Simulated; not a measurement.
## Electronic structure of CH$_{4}$F$_{2}$NSi (SMILES [NH2+]=C[SiH](F)F) (charge +1) in real space

Input file:

```
crystal:
  periodic: [false, false, false]
  atoms:
    - {symbol: C, position_ang: [-0.202615, 2.048219, -1.143330]}
    - {symbol: F, position_ang: [-0.038097, 1.353680, 1.454026]}
    - {symbol: F, position_ang: [2.047135, 2.598080, 0.402772]}
    - {symbol: "N", position_ang: [-1.415096, 2.323288, -0.826101]}
    - {symbol: Si, position_ang: [1.005894, 1.403879, 0.231539]}
    - {symbol: H, position_ang: [-1.746033, 2.183803, 0.138619]}
    - {symbol: H, position_ang: [-2.098846, 2.694320, -1.496319]}
    - {symbol: H, position_ang: [0.082256, 2.226898, -2.190737]}
    - {symbol: H, position_ang: [1.611584, 0.111611, -0.089097]}
basis:
  gaussian: {orbitals: def2-TZVPD}
total_charge: 1
output: {forces: true, orbitals: {seedname: orbitals}}
hamiltonian: {xc: {name: PBE0}}
```

Run with:

```sh
dft run input.yaml --threads 1 --pin off --max-ram 2610MiB --events-out events.jsonl --progress --plain --runs-dir runs
```

Geometry: B3LYP-D3(BJ)/def2-SVP.

Theory: isolated molecule in a Gaussian basis; Kohn-Sham density functional theory, functional PBE0.

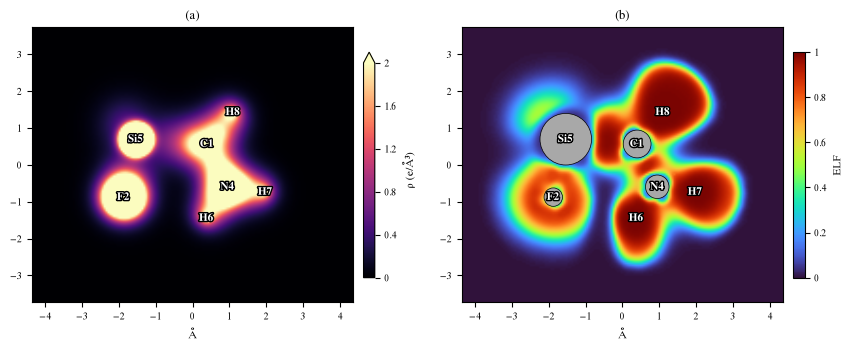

Figure 1. (a) electron density; (b) ELF on the plane of atoms N4, C1 and H8. Grey discs cover the atomic cores in the ELF map.

Describe what can be read from this map.

- The section cuts through C, F, N, Si and H sites.
- C–N (1.28 Å): the density is about 2.8 e/Å³ at the midpoint; the ELF peaks at about 0.90 between the atoms (a covalent bond).
- Si–F (1.61 Å): the density is about 1.2 e/Å³ at the midpoint; the ELF peaks at about 0.85 in the valence shell of F, 0.6 Å from its nucleus, and is about 0.50 at the midpoint.
- C–Si (1.94 Å): the density is about 0.9 e/Å³ at the midpoint; the ELF peaks at about 1 between the atoms (localised, covalent bonding).
- N–H (1.03 Å): the density is about 3 e/Å³ at the midpoint; the ELF climbs to about 1 towards the hydrogen, as it does in any bond to H; an ordinary covalent bond to hydrogen.
- C–H (1.10 Å): ρ at the midpoint is about 2.1 e/Å³; the ELF climbs to about 1 towards the hydrogen; an ordinary covalent bond to hydrogen.
- The ELF also peaks beside F2, away from the bonds: lone-pair regions.

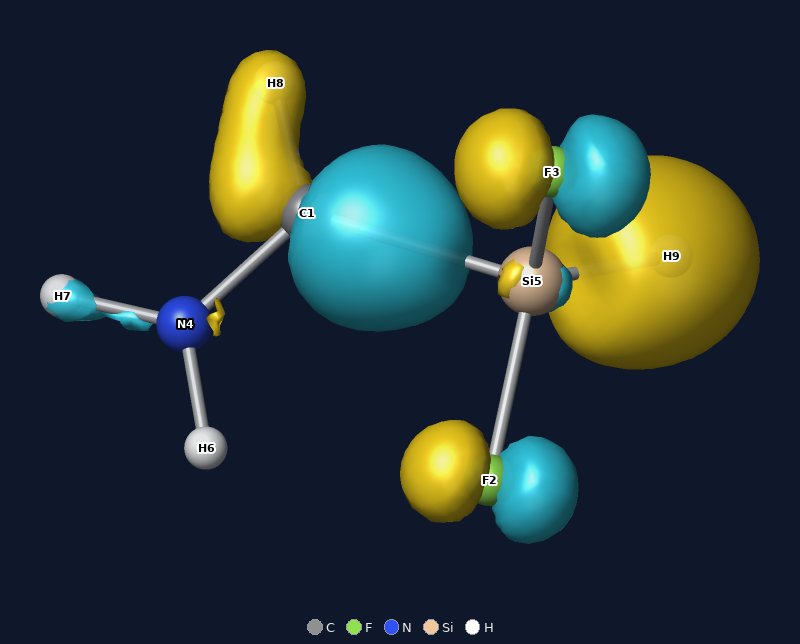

Figure 2. One frontier orbital at ±0.2 Å⁻³ᐟ² (yellow and cyan are the two phases), seen at a tilt.

Which orbital is it: HOMO or LUMO?

The HOMO, at −15.53 eV. By Hirshfeld shares it lies mainly on Si5 (about 25 %), H9 (about 25 %), C1 (about 20 %), F3 (about 15 %) and F2 (about 10 %).

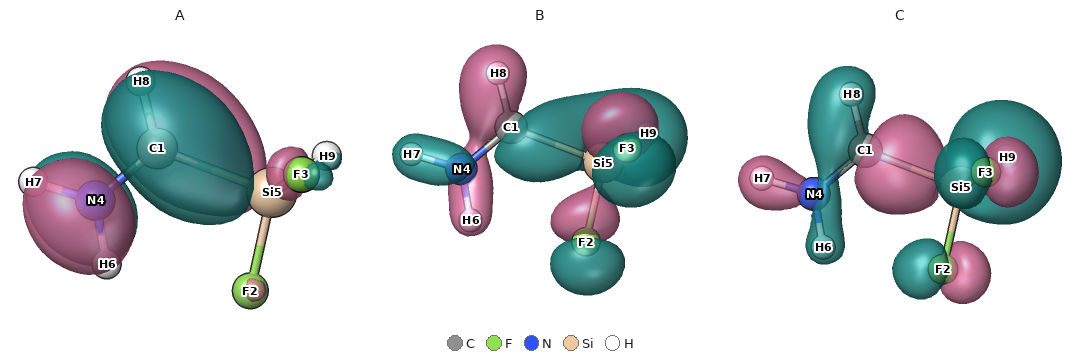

Figure 3. Three frontier orbitals at ±0.1 Å⁻³ᐟ² (teal and pink are the two phases), in no order.

Which picture is the HOMO−1, the HOMO and the LUMO?

B is the HOMO−1 (−16.92 eV). It lies mainly on F3 (about 30 %), Si5 (about 20 %), F2 (about 15 %), C1 (about 15 %) and H9 (about 10 %). C is the HOMO (−15.53 eV). It lies mainly on Si5 (about 25 %), H9 (about 25 %), C1 (about 20 %), F3 (about 15 %) and F2 (about 10 %). A is the LUMO (−8.48 eV). Its weight (Hirshfeld) is mainly on C1 (about 45 %) and N4 (about 30 %); π-antibonding (π*) across C1–N4.

What is the HOMO–LUMO gap?

7.05 eV between the orbital energies.

Time and hardware: the run behind this (9 atoms in its input) took 9.9 s of wall time on one thread of Intel Xeon Platinum 8488C (Sapphire Rapids). The host was shared, so the time is rough. The program was a development build.
